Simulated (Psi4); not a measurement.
## Energy and gradient calculation, with input and output: GeH₂ClO (charge +1)

- system: GeH₂ClO, charge +1
- method: PBE/def2-SVPD, RKS (Psi4 1.11)

The run did not end well. The geometry is that of the parent species in another charge or spin state. The geometry comes from this level: PBE0-D4/def2-TZVP.

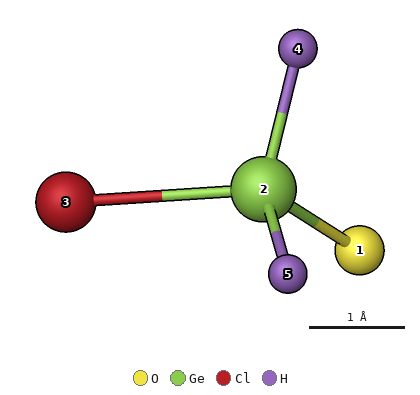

The input geometry (ball-and-stick view, seen at an oblique angle; atoms are numbered from 1 in the order of the input). Sticks mark near contacts.

Input file (calc.py)
```python
import psi4

psi4.set_memory(2200000000)
psi4.set_num_threads(1)
psi4.core.set_output_file('psi4.out', False)

geom = psi4.geometry("""
1 1
O
Ge 1 1.78135
Cl 2 2.144259 1 110.75046
H 2 1.530798 1 106.47798 3 -117.40806
H 2 1.530832 4 116.71093 1 118.6805
symmetry c1
""")

options = {'basis': 'def2-SVPD', 'puream': True, 'e_convergence': 1e-09, 'd_convergence': 1e-08, 'scf_type': 'pk', 'dft_radial_points': 99, 'dft_spherical_points': 590}
psi4.set_options(options)

energy_value = psi4.gradient("pbe", molecule=geom)
print('gradient / Eh bohr^-1')
print(energy_value.np.round(6))
```

Launch command:
```bash
python calc.py
```

The program's output
```
gradient() will perform analytic gradient computation.

   => Loading Basis Set <=

    Name: DEF2-SVPD
    Role: ORBITAL
    Keyword: BASIS

         ---------------------------------------------------------
                                   SCF
                              RKS Reference
                        1 Threads,   2098 MiB Core
         ---------------------------------------------------------

  ==> Geometry <==

    Molecular point group: c1
    Full point group: C1

    Geometry (in Angstrom), charge = 1, multiplicity = 1:

       Center              X                  Y                   Z               Mass
    ------------   -----------------  -----------------  -----------------  -----------------
         O           -0.000000952536     0.541813495954    -1.773065759425    15.994914619570
         GE          -0.000000952536     0.541813495954     0.008284240575    73.921177761000
         CL          -0.000000952536    -1.463352494371     0.767992085950    34.968852682000
         H           -1.303153476366     1.217536196234     0.442490238653     1.007825032230
         H            1.303271510133     1.217415669167     0.442437674079     1.007825032230

  Running in c1 symmetry.

  Rotational constants: A =      0.47524  B =      0.11472  C =      0.09601 [cm^-1]
  Rotational constants: A =  14247.46759  B =   3439.12227  C =   2878.42427 [MHz]
  Nuclear repulsion =  264.047633092731360

  Charge       = 1
  Multiplicity = 1
  Electrons    = 58
  Nalpha       = 29
  Nbeta        = 29

  ==> Algorithm <==

  SCF Algorithm Type is PK.
  DIIS enabled.
  MOM disabled.
  Fractional occupation disabled.
  Guess Type is SAD.
  Energy threshold   = 1.00e-09
  Density threshold  = 1.00e-08
  Integral threshold = 1.00e-12

  ==> Primary Basis <==

  Basis Set: DEF2-SVPD
    Blend: DEF2-SVPD
    Number of shells: 42
    Number of basis functions: 104
    Number of Cartesian functions: 112
    Spherical Harmonics?: true
    Max angular momentum: 2

  ==> DFT Potential <==

   => LibXC <=

    Version 7.1.2

   => Composite Functional: PBE <=

    PBE GGA Exchange-Correlation Functional

    Deriv               =              1
    GGA                 =           TRUE
    Meta                =          FALSE

    Exchange Hybrid     =          FALSE
    MP2 Hybrid          =          FALSE

   => Exchange Functionals <=

    1.0000     XC_GGA_X_PBE

   => Correlation Functionals <=

    1.0000     XC_GGA_C_PBE

   => LibXC Density Thresholds  <==

    XC_GGA_C_PBE:  1.00E-12
    XC_GGA_X_PBE:  1.00E-15

   => Molecular Quadrature <=

    Radial Scheme          =       TREUTLER
    Pruning Scheme         =           NONE
    Nuclear Scheme         =       TREUTLER

    Blocking Scheme        =         OCTREE
    BS radius alpha        =              1
    Pruning alpha          =              1
    Radial Points          =             99
    Spherical Points       =            590
    Total Points           =         280291
    Total Blocks           =           2129
    Max Points             =            256
    Max Functions          =            103
    Weights Tolerance      =       1.00E-15

  ==> Integral Setup <==

  Using in-core PK algorithm.
   Calculation information:
      Number of atoms:                   5
      Number of AO shells:              42
      Number of primitives:             80
      Number of atomic orbitals:       112
      Number of basis functions:       104

      Integral cutoff                 1.00e-12
      Number of threads:                 1

  Performing in-core PK
  Using 29817060 doubles for integral storage.
  We computed 384207 shell quartets total.
  Whereas there are 408156 unique shell quartets.

  ==> DiskJK: Disk-Based J/K Matrices <==

    J tasked:                  Yes
    K tasked:                   No
    wK tasked:                  No
    Memory [MiB]:              892
    Schwarz Cutoff:          1E-12

  Cached 50.0% of DFT collocation blocks in 0.356 [GiB].

  Minimum eigenvalue in the overlap matrix is 8.7076473973E-04.
  Reciprocal condition number of the overlap matrix is 1.2950362745E-04.
    Using symmetric orthogonalization.

  ==> Pre-Iterations <==

  SCF Guess: Superposition of Atomic Densities via on-the-fly atomic UHF (no occupation information).

   -------------------------
    Irrep   Nso     Nmo
   -------------------------
     A        104     104
   -------------------------
    Total     104     104
   -------------------------

  ==> Iterations <==

                        Total Energy        Delta E     RMS |[F,P]|

   @RKS iter SAD: -2609.38511524041587   -2.60939e+03   0.00000e+00
   @RKS iter   1: -2609.81138107940342   -4.26266e-01   2.60726e-02 DIIS/ADIIS
   @RKS iter   2: -2541.98214153499066    6.78292e+01   1.41450e-01 ADIIS
   @RKS iter   3: -2604.29834660891629   -6.23162e+01   3.51792e-02 DIIS/ADIIS
   @RKS iter   4: -2610.00142205861084   -5.70308e+00   2.07310e-02 DIIS/ADIIS
   @RKS iter   5: -2611.72426038932826   -1.72284e+00   7.65452e-03 DIIS/ADIIS
   @RKS iter   6: -2611.45066892274690    2.73591e-01   8.66637e-03 DIIS/ADIIS
   @RKS iter   7: -2612.01673991816324   -5.66071e-01   3.37558e-03 DIIS/ADIIS
   @RKS iter   8: -2611.91387777768614    1.02862e-01   4.43602e-03 DIIS/ADIIS
   @RKS iter   9: -2612.12592660786868   -2.12049e-01   1.17840e-03 DIIS/ADIIS
[... 81 lines of further cycles ...]
   @RKS iter  91: -2612.12835227710093   -4.66683e-02   4.23296e-04 DIIS/ADIIS
   @RKS iter  92: -2612.12854951659347   -1.97239e-04   4.37253e-04 DIIS/ADIIS
   @RKS iter  93: -2612.05268413913836    7.58654e-02   2.48813e-03 DIIS/ADIIS
   @RKS iter  94: -2612.04935437433187    3.32976e-03   2.52759e-03 DIIS/ADIIS
   @RKS iter  95: -2612.05185858202049   -2.50421e-03   2.51589e-03 DIIS/ADIIS
   @RKS iter  96: -2612.07880788965758   -2.69493e-02   2.01210e-03 DIIS/ADIIS
   @RKS iter  97: -2612.06139837351520    1.74095e-02   2.38577e-03 DIIS/ADIIS
   @RKS iter  98: -2612.08871216992338   -2.73138e-02   1.78469e-03 DIIS/ADIIS
   @RKS iter  99: -2612.09311345434435   -4.40128e-03   1.66620e-03 DIIS/ADIIS
   @RKS iter 100: -2612.08169375235047    1.14197e-02   1.87220e-03 DIIS/ADIIS

PsiException: Could not converge SCF iterations in 100 iterations.

  Failed to converge.
```

Standard output
```
psi4.driver.p4util.exceptions.SCFConvergenceError: Could not converge SCF iterations in 100 iterations.
```

What the run reported

```csv
quantity,value
outcome,not converged
hardware,"1 thread of Intel Xeon (Granite Rapids), 64 GiB of memory available, shared host"
wall time,67 s
peak memory,0.82 GiB
```

The run did not converge: “psi4.driver.p4util.exceptions.SCFConvergenceError: Could not converge SCF iterations in 100 iterations.” Its last values are not results.
